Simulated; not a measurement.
# What KBiO3 (model cell, started as cubic perovskite with Bi in the octahedra) distorts into, part 2 of 3

Aim: this structure of KBiO3 (model cell, started as cubic perovskite with Bi in the octahedra) is to be tested for unstable modes, and one is followed downhill.

DFT PBEsol, scalar-relativistic, plane waves, PAW; PAW set soft_1.

So far, highest frequency on the path or at a solved wavevector (cm⁻¹): step 2 (phonons on a q mesh) 651. Also lowest frequency on the path (cm⁻¹): step 2 -139.

The structure was built from a prototype and need not be the compound's stable phase.

## 4. The mode frozen in, largest atomic shift 0.32 Å

The atoms are moved along the unstable eigenvector, the largest shift by 0.32 Å, with the cell fixed.

Input file input.yaml:

```yaml
crystal:
  lattice:
    - [4.2031162942, 4.2031162942, 0.0]
    - [4.2031162942, 0.0, 4.2031162942]
    - [4.2031162942, 0.0, -4.2031162942]
  atoms:
    - { symbol: K, position: [0.0, 0.0, 0.0] }
    - { symbol: K, position: [0.0, 0.5, 0.5] }
    - { symbol: Bi, position: [0.5, 0.25, 0.75] }
    - { symbol: Bi, position: [0.5, 0.75, 0.25] }
    - { symbol: O, position: [0.5, -0.0380669933, -0.0380669933] }
    - { symbol: O, position: [0.5, 0.5380669933, 0.5380669933] }
    - { symbol: O, position: [0.0, 0.5, 0.0] }
    - { symbol: O, position: [0.0, 0.0, 0.5] }
    - { symbol: O, position: [0.5, 0.0380669933, 0.4619330067] }
    - { symbol: O, position: [0.5, 0.4619330067, 0.0380669933] }
kpoints:
  mp_grid: { grid: [8, 8, 8] }
hamiltonian:
  xc: pbesol
  pseudopotentials: { kind: paw, paw: { folder: soft_1 }, xc_functional: pbe }
scf:
  occupations: { method: methfessel_paxton, width: 0.2 }
output:
  forces: true
  stress: true
  eigenvalues: true
```

Run with:

```console
dft run input.yaml --threads 4 --pin off --max-ram 16384MiB --backend cpu --events-out ev --progress --plain --runs-dir out
```

Numbers of over 12 decimals in the logs are rounded to 6 here.

Output:

```text
[...]
Crystal: 10 atoms, lattice volume = 148.506 Å³
Basis set: ecut = 420 eV, 2891 PW (Γ), exchange–correlation on 80×80×80 points (8 copies of the dense FFT grid, shifted against one another)
Bands: 52, of which v1, the nominal top of the filled ones, is band 42 counted from 1 (41 counted from 0)
Symmetry: 16 space group operations
[...]
k-points: 59 of 512
[...]
k-point 0: bands = [... 38 lower, 6.1913, 6.1913, 6.9602, 7.0373, 7.0373, 12.2416, 12.2669, 12.2669, ... 6 higher]
  k-point 1: bands = [... 38 lower, 6.2015, 6.2018, 6.9518, 6.9565, 6.9970, 11.3759, 12.5161, 12.5995, ... 6 higher]
  k-point 2: bands = [... 38 lower, 6.2614, 6.2690, 6.7954, 6.8475, 7.0291, 10.3772, 13.1608, 13.2997, ... 6 higher]
  k-point 58: bands = [... 38 lower, 6.1307, 6.1315, 6.1315, 6.8741, 9.1035, 10.5518, 13.6450, 13.6450, ... 6 higher]
[key lines of the parts left out:]
SCF converged after 10 iterations
Free energy (F): -30882.166587 eV
Fermi energy:    7.012632 eV
P = ⅓ Tr σ = -0.7355 GPa (-7.355 kbar)
```

Wall time 6.9 s (4 threads of Arm Neoverse V2, shared host); peak memory 0.68 GiB; 27 s of CPU time.

Numbers from this step:

```yaml
pressure: -0.7355 GPa
energy_from_the_undistorted_cell: -8.999 meV/atom
```

The energy, extrapolated to zero smearing, is -9.00 meV/atom against the undistorted cell.

The run ends at a pressure of -0.74 GPa, with forces up to 0.010 eV/Å.

## 5. Energy along the mode, all amplitudes (two of the runs are shown above)

An imaginary frequency means negative curvature, so the energy should fall and then rise again as anharmonic terms take over.

This step gave:

* depth at the lowest point sampled: 8.999 meV/atom
* largest atomic shift at that point: 0.32 Å

Table of energy from the parent by largest atomic shift:

| largest atomic shift (Å) | energy from the parent (meV/atom) |
| --- | --- |
| 0.000 | 0 |
| 0.040 | -0.308 |
| 0.080 | -1.19 |
| 0.140 | -3.29 |
| 0.220 | -6.56 |
| 0.320 | -9.00 |
| 0.450 | -3.8 |
| 0.600 | 23.8 |

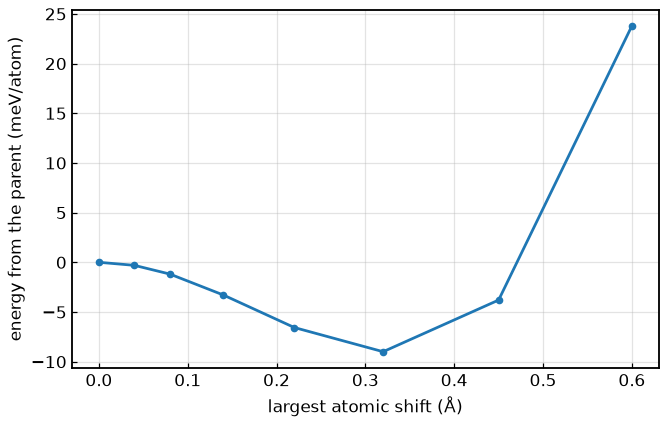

Energy from the parent, plotted against largest atomic shift.

Displacement at unit largest shift by atom:

| atom | x (Å) | y (Å) | z (Å) | size |
| --- | --- | --- | --- | --- |
| K1 | 0.00 | 0.00 | 0.00 | 0.00 |
| K2 | 0.00 | 0.00 | 0.00 | 0.00 |
| Bi3 | 0.00 | 0.00 | 0.00 | 0.00 |
| Bi4 | 0.00 | 0.00 | 0.00 | 0.00 |
| O5 | -1.00 | 0.00 | 0.00 | 1.00 |
| O6 | 1.00 | 0.00 | 0.00 | 1.00 |
| O7 | 0.00 | 0.00 | 0.00 | 0.00 |
| O8 | 0.00 | 0.00 | 0.00 | 0.00 |
| O9 | 0.00 | 0.00 | 1.00 | 1.00 |
| O10 | 0.00 | 0.00 | -1.00 | 1.00 |

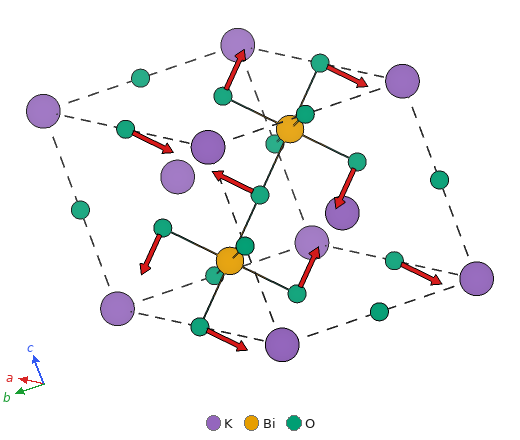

Displacement at unit largest shift as arrows, the longest 1 Å. Some periodic images of atoms are drawn too.

The lowest of the steps tried is at 0.32 Å, 9.00 meV/atom below the parent; the bottom of the well need not coincide with a step.

## 6. Relaxing from the distorted cell

Starting from the lowest point found, all atoms and the cell are let go, so that strain and other modes of the same symmetry can join in.

input.yaml: that of step 4 with these lines changed.

```diff
@@ -27 +27,6 @@
   eigenvalues: true
+relax:
+  adjacent_minimum: "off"
+  f_tol: 0.002
+  max_steps: 120
+  cell: { stress_tol: 0.03 }
```

Output:

```text
[...]
Crystal: 10 atoms, lattice volume = 148.506 Å³
Basis set: ecut = 420 eV, 2891 PW (Γ), exchange–correlation on 80×80×80 points (8 copies of the dense FFT grid, shifted against one another)
Bands: 52, of which v1, the nominal top of the filled ones, is band 42 counted from 1 (41 counted from 0)
Symmetry: 16 space group operations
[...]
k-points: 59 of 512
[...]
SCF iter   1: F=—  HF=-30884.746528 eV  |F-HF|=—  |Δ(HF+E_count)|=         —  Δρ=6.23e-2  dr2=6.03e0  ethr=3.10e-3  ⟨swp⟩=9.3  Hψ=14500  notcnv=0  defer=28
[...]
SCF iter  10: F=-30882.166587 eV  HF=-30882.166587 eV  |F-HF|=5.53e-10  |Δ(HF+E_count)|=   5.30e-8  S|Δr|=    0.00e0  Δρ=2.47e-6  dr2=2.05e-8  ethr=1.19e-10  ⟨swp⟩=15.3  Hψ=15823  notcnv=0
SCF 1 converged in 10 iterations: F = -30882.166587 eV  dr2 = 2.05e-8
[...]
relax step   1: F+E_penalty+E_count = -30882.16658731 eV  Δ(F+E_penalty+E_count) = +0.000e0 eV  max|allowed force component| = 1.048e-2 eV/Å  Δτ_max = 0.0000 Å  P = -0.736 GPa  Ω = 148.506 Å³  (10 SCF iters, dr2 threshold 1.00e-7 eV, accepted)
Crystal: 10 atoms, lattice volume = 147.006 Å³
Basis set: ecut = 420 eV, 2839 PW (Γ), exchange–correlation on 80×80×80 points (8 copies of the dense FFT grid, shifted against one another)
[...]
SCF iter   6: F=-30882.187543 eV  HF=-30882.187543 eV  |F-HF|=5.26e-8  |Δ(HF+E_count)|=   2.27e-7  S|Δr|=    0.00e0  Δρ=6.54e-6  dr2=6.16e-8  ethr=1.19e-9  ⟨swp⟩=4.5  Hψ=9844  notcnv=0
SCF 2 converged in 6 iterations: F = -30882.187543 eV  dr2 = 6.16e-8
relax step   2: F+E_penalty+E_count = -30882.18754272 eV  Δ(F+E_penalty+E_count) = -2.096e-2 eV  max|allowed force component| = 3.212e-2 eV/Å  Δτ_max = 0.0205 Å  P = +0.121 GPa  Ω = 147.006 Å³  energy of the carried Pulay correction = +2.897e-3 eV  (6 SCF iters, dr2 threshold 1.00e-6 eV, accepted)
Crystal: 10 atoms, lattice volume = 146.887 Å³
Basis set: ecut = 420 eV, 2815 PW (Γ), exchange–correlation on 80×80×80 points (8 copies of the dense FFT grid, shifted against one another)
[...]
SCF iter   6: F=-30882.190786 eV  HF=-30882.190786 eV  |F-HF|=3.12e-8  |Δ(HF+E_count)|=   4.46e-7  S|Δr|=    0.00e0  Δρ=5.41e-6  dr2=4.15e-8  ethr=9.03e-10  ⟨swp⟩=7.5  Hψ=13362  notcnv=0
SCF 3 converged in 6 iterations: F = -30882.190786 eV  dr2 = 4.15e-8
[...]
relax step   3: F+E_penalty+E_count = -30882.19078622 eV  Δ(F+E_penalty+E_count) = -3.243e-3 eV  max|allowed force component| = 1.668e-2 eV/Å  Δτ_max = 0.0227 Å  P = +0.045 GPa  Ω = 146.887 Å³  energy of the carried Pulay correction = +3.128e-3 eV  (6 SCF iters, dr2 threshold 7.58e-7 eV, accepted)
[...]
relax step   4: F+E_penalty+E_count = -30882.19135657 eV  Δ(F+E_penalty+E_count) = -5.703e-4 eV  max|allowed force component| = 2.056e-3 eV/Å  Δτ_max = 0.0137 Å  P = +0.028 GPa  Ω = 146.779 Å³  energy of the carried Pulay correction = +3.337e-3 eV  (6 SCF iters, dr2 threshold 1.74e-8 eV, accepted)
[...]
relax step   5: F+E_penalty+E_count = -30882.19125534 eV  Δ(F+E_penalty+E_count) = +1.012e-4 eV  max|allowed force component| = 1.989e-4 eV/Å  Δτ_max = 0.0016 Å  P = -0.003 GPa  Ω = 146.837 Å³  energy of the carried Pulay correction = +3.225e-3 eV  (6 SCF iters, dr2 threshold 5.20e-9 eV, accepted)
[...]
relax step   6: F+E_penalty+E_count = -30882.18855099 eV  Δ(F+E_penalty+E_count) = +2.704e-3 eV  max|allowed force component| = 2.369e-4 eV/Å  Δτ_max = 0.0000 Å  P = -0.039 GPa  Ω = 146.837 Å³  stress off target by 6.70e-2 GPa  SCF on the basis re-selected at this cell (its energy is not comparable with the rows above)  (7 SCF iters)
[...]
relax step   7: F+E_penalty+E_count = -30882.18871223 eV  Δ(F+E_penalty+E_count) = -1.612e-4 eV  max|allowed force component| = 2.974e-4 eV/Å  Δτ_max = 0.0012 Å  P = +0.004 GPa  Ω = 146.764 Å³  energy of the carried Pulay correction = +1.405e-4 eV  (5 SCF iters, dr2 threshold 1.12e-8 eV, accepted)
[...]
SCF iter   5: F=-30882.188564 eV  HF=-30882.188564 eV  |F-HF|=7.28e-12  |Δ(HF+E_count)|=  7.28e-12  S|Δr|=    0.00e0  Δρ=5.44e-8  dr2=5.21e-12  ethr=1.00e-12  ⟨swp⟩=4.0  Hψ=9141  notcnv=0
SCF 8 converged in 5 iterations: F = -30882.188564 eV  dr2 = 5.21e-12
relax step   8: F+E_penalty+E_count = -30882.18856363 eV  Δ(F+E_penalty+E_count) = +1.486e-4 eV  max|allowed force component| = 2.934e-4 eV/Å  Δτ_max = 0.0000 Å  P = +0.003 GPa  Ω = 146.764 Å³  stress off target by 3.03e-3 GPa  SCF on the basis re-selected at this cell (its energy is not comparable with the rows above)  (5 SCF iters)
[...]
SCF converged after 5 iterations
[...]
Free energy (F): -30882.188564 eV
[...]
Internal energy: -30882.190188 eV  (E = F + TS)
E sigma→0 (E₀):  -30882.188970 eV
Entropy (-TS):   0.001624 eV (0.162 meV/atom)
Fermi energy:    7.172056 eV
[...]
--- Forces (eV/Å), atoms counted from 1 ---
  atom   1  K      0.00000000     0.00000000     0.00000000
  atom   2  K      0.00000000     0.00000000     0.00000000
  atom   3  Bi     0.00000000     0.00000000     0.00000000
  atom   4  Bi     0.00000000     0.00000000    -0.00000000
  atom   5  O     -0.00029341     0.00000000     0.00000000
  atom   6  O      0.00029341     0.00000000     0.00000000
  atom   7  O     -0.00000000     0.00000000    -0.00000000
  atom   8  O     -0.00000000     0.00000000    -0.00000000
  atom   9  O      0.00000000     0.00000000     0.00029341
  atom  10  O      0.00000000     0.00000000    -0.00029341
  max |Σ_I F_I| component: 1.04e-17 eV/Å
--- Stress (GPa, compression-positive) ---
        0.002280       0.000000       0.000000
        0.000000       0.003029       0.000000
        0.000000       0.000000       0.002280
  P = ⅓ Tr σ = 0.0025 GPa (0.025 kbar)
--- Band table (eV; the first three rows and the last of 59) ---
  k-point 0: bands = [... 38 lower, 6.4160, 6.4160, 7.0587, 7.1844, 7.1844, 12.3919, 12.4216, 12.5384, ... 6 higher]
  k-point 1: bands = [... 38 lower, 6.4151, 6.4159, 7.0848, 7.1054, 7.1428, 11.5517, 12.7392, 12.7728, ... 6 higher]
  k-point 2: bands = [... 38 lower, 6.4490, 6.4563, 6.9482, 7.0085, 7.2165, 10.5611, 13.3873, 13.4363, ... 6 higher]
  k-point 58: bands = [... 38 lower, 6.2996, 6.3843, 6.3843, 6.9407, 9.2429, 10.7532, 13.8651, 13.8651, ... 6 higher]
--- Relaxed structure (6 steps of the walk, 6 accepted, 2 SCFs on fresh bases) ---
  F+E_penalty+E_count = -30882.18856363 eV   max|allowed force component| = 2.934e-4 eV/Å   (the final SCF, on the basis selected at the relaxed cell)
  cell:  # Å, volume = 146.7640 Å³
    - [4.160885, 4.238557, 0]
    - [4.160885, 0, 4.160885]
    - [4.160885, 0, -4.160885]
  atoms:
    - { symbol: K, position: [0, 1.4445310909662655e-19, 0] }
    - { symbol: K, position: [0, 0.500000, 0.500000] }
    - { symbol: Bi, position: [0.500000, 0.250000, 0.75] }
    - { symbol: Bi, position: [0.500000, 0.75, 0.250000] }
    - { symbol: O, position: [0.500000, -0.044788, -0.044788] }
    - { symbol: O, position: [0.500000, 0.544788, 0.544788] }
    - { symbol: O, position: [0, 0.500000, 0.0] }
    - { symbol: O, position: [0, 0.0, 0.500000] }
    - { symbol: O, position: [0.500000, 0.044788, 0.455212] }
    - { symbol: O, position: [0.500000, 0.455212, 0.044788] }
```

The job ended after 47 s (4 threads; peak memory 0.72 GiB; 3.1 min of CPU time).

Relaxation path:

| step | energy less that of the first step (eV) | largest force component (eV/Å) | pressure (GPa) | volume (Å³) |
| --- | --- | --- | --- | --- |
| 1 | 0.0000 | 0.0105 | -0.74 | 148.51 |
| 2 | -0.0210 | 0.0321 | 0.12 | 147.01 |
| 3 | -0.0242 | 0.0167 | 0.04 | 146.89 |
| 4 | -0.0248 | 0.0021 | 0.03 | 146.78 |
| 5 | -0.0247 | 0.0002 | 0.00 | 146.84 |
| 6* | -0.0220 | 0.0002 | -0.04 | 146.84 |
| 7 | -0.0221 | 0.0003 | 0.00 | 146.76 |
| 8* | -0.0220 | 0.0003 | 0.00 | 146.76 |

Relaxation steps marked * repeat the geometry before them on a plane-wave basis chosen anew for their cell, so energy and pressure can jump there.

The run keeps the 16 symmetry operations that it works with, so distortions that break them were not tested.

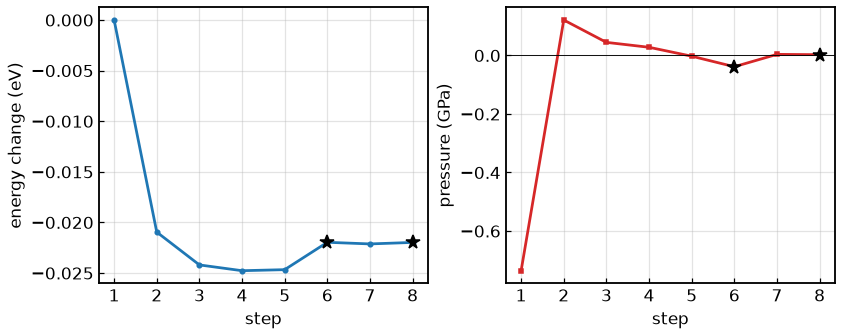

Energy and pressure along the relaxation. Stars mark steps on a basis chosen anew.

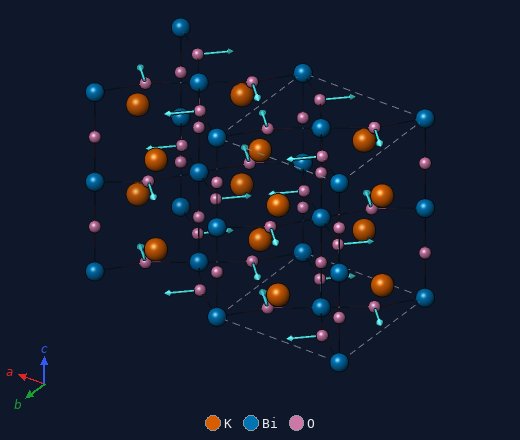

Displacements in the relaxation, exaggerated, measured against the changing cell; the longest in the cell stands for 0.06 Å. 2×1×1 conventional cells are drawn. Some periodic images of atoms are drawn too.

| conventional cell, symmetrised | before | after | change |
| --- | --- | --- | --- |
| a (Å) | 5.944 | 5.884 | -1.0 % |
| b (Å) | 5.944 | 5.884 | -1.0 % |
| c (Å) | 8.406 | 8.477 | +0.8 % |
| volume (Å³/atom) | 14.85 | 14.68 | -1.2 % |

The atoms that moved most (Å, as changes of fractional coordinates times the final cell):

| atom | dx | dy | dz | length |
| --- | --- | --- | --- | --- |
| O6 | 0.056 | 0.000 | 0.000 | 0.056 |
| O5 | -0.056 | 0.000 | 0.000 | 0.056 |
| O10 | 0.000 | 0.000 | -0.056 | 0.056 |
| O9 | 0.000 | 0.000 | 0.056 | 0.056 |

This step gave:

| Item | Value |
| --- | --- |
| pressure | 0.002530 GPa |
| volume per atom | 14.68 Å³ |

The distorted start has space group I4/mcm; the relaxation ends in I4/mcm.

## 7. The new phase in its own primitive cell

The relaxed structure is symmetrised, reduced to its primitive cell and relaxed tightly, as its phonons need.

input.yaml, the sections that differ from step 6:

```yaml
crystal:
  lattice:
    - [-2.9421899571, 2.9421899571, 4.2385565933]
    - [2.9421899571, -2.9421899571, 4.2385565933]
    - [2.9421899571, 2.9421899571, -4.2385565933]
  atoms:
    - { symbol: K, position: [0.75, 0.25, 0.5] }
    - { symbol: K, position: [0.25, 0.75, 0.5] }
    - { symbol: Bi, position: [0.0, 0.0, 0.0] }
    - { symbol: Bi, position: [0.5, 0.5, 0.0] }
    - { symbol: O, position: [0.7947882723, 0.2947882723, 0.0895765446] }
    - { symbol: O, position: [0.2052117277, 0.7052117277, 0.9104234554] }
    - { symbol: O, position: [0.75, 0.75, 0.0] }
    - { symbol: O, position: [0.25, 0.25, 0.0] }
    - { symbol: O, position: [0.2947882723, 0.2052117277, 0.5] }
    - { symbol: O, position: [0.7052117277, 0.7947882723, 0.5] }
relax:
  adjacent_minimum: "off"
  f_tol: 0.001
  max_steps: 60
  cell: { stress_tol: 0.01 }
# kpoints, hamiltonian, scf, output: as in step 6
```

Output:

```text
[...]
Crystal: 10 atoms, lattice volume = 146.764 Å³
Basis set: ecut = 420 eV, 2815 PW (Γ), exchange–correlation on 80×80×80 points (8 copies of the dense FFT grid, shifted against one another)
Bands: 52, of which v1, the nominal top of the filled ones, is band 42 counted from 1 (41 counted from 0)
Symmetry: 16 space group operations
[...]
k-points: 59 of 512
[...]
- { symbol: K, position: [0.25, 0.75, 0.5] }
    - { symbol: Bi, position: [0.0, 0.0, 0.0] }
    - { symbol: Bi, position: [0.5, 0.5, 0.0] }
    - { symbol: O, position: [0.794788, 0.294788, 0.089577] }
    - { symbol: O, position: [0.205212, 0.7052117277, 0.9104234554] }
    - { symbol: O, position: [0.75, 0.75, 0.0] }
    - { symbol: O, position: [0.25, 0.25, 0.0] }
    - { symbol: O, position: [0.2947882723, 0.2052117277, 0.5] }
    - { symbol: O, position: [0.7052117277, 0.7947882723, 0.5] }
[key lines of the parts left out:]
SCF converged after 6 iterations
Free energy (F): -30882.188564 eV
Fermi energy:    7.172056 eV
P = ⅓ Tr σ = 0.0025 GPa (0.025 kbar)
```

Run time: 14 s. Hardware: 4 threads; peak memory 0.7 GiB.

Little changed from the start: no atom moved by 0.005 Å and no cell edge by 0.1 %.

This step gave:

| Property | Result |
| --- | --- |
| pressure | 0.002532 GPa |

The largest force component left is 0.21 meV/Å and the pressure is 0.003 GPa, within the tolerances set. The cell now holds 14.68 Å³/atom.

(Part 2 of 3 ends here.)

[Logs are printed without paths, hosts, clocks, repeated set-up lines and the standing remarks that a program may print on its own settings, such as how far it seeks lower states.]

[Hosts, paths, dates, database ids (printed as entryN), source tags and the programs' standing remarks are cut or masked in the printed files.]
